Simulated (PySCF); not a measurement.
| atom | x (Å) | y (Å) | z (Å) |
| --- | --- | --- | --- |
| C | 2.8535 | 0.8212 | -0.0423 |
| C | 1.4853 | 0.3578 | -0.0210 |
| C | 0.3263 | -0.0163 | 0.0138 |
| C | -0.9724 | -0.4463 | 0.0212 |
| C | -2.1164 | 0.4834 | 0.2567 |
| N | -1.2716 | -1.8075 | -0.0874 |
| H | 3.5243 | -0.0131 | -0.2503 |
| H | 2.9904 | 1.5792 | -0.8171 |
| H | 3.1286 | 1.2578 | 0.9206 |
| H | -2.6575 | 0.2106 | 1.1662 |
| H | -2.8279 | 0.4456 | -0.5736 |
| H | -1.7559 | 1.5034 | 0.3575 |
| H | -0.5297 | -2.3698 | -0.4780 |
| H | -2.1776 | -2.0066 | -0.4885 |

Geometry: GFN2-xTB.

These are results of UKS B3LYP, pcH-1 on C H N, non-relativistic, mean-field spin-orbit, GIAO (PySCF), not measurements.

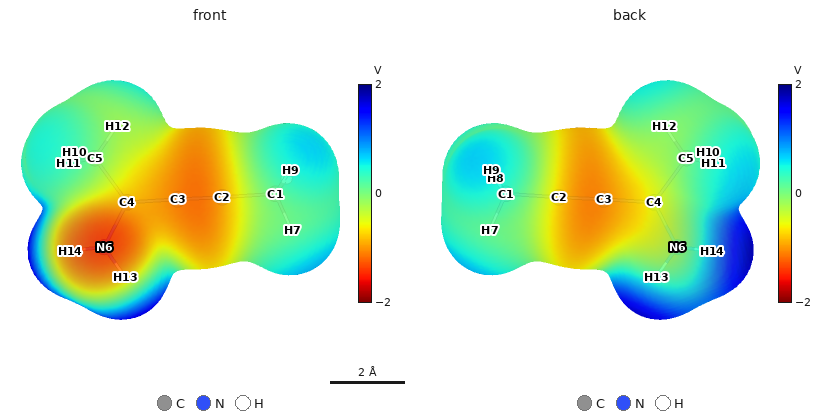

C$_{5}$H$_{8}$N (SMILES CC#C[C](C)N) (doublet). The electrostatic potential painted on the density surface at 0.002 e/bohr³, seen from the front and from behind; red is negative and blue positive.

### Describe the electrostatic potential map.

The most negative region (about −1.4 V) lies over N6, the most positive (about +1.8 V) over H14. N6 is a likely acceptor of a hydrogen bond.

The PySCF run behind this (14 atoms in its input) took 33 s of wall time on one thread of Arm Neoverse V2, with a peak memory of 0.86 GiB. The host was shared with other jobs, which can slow a run.
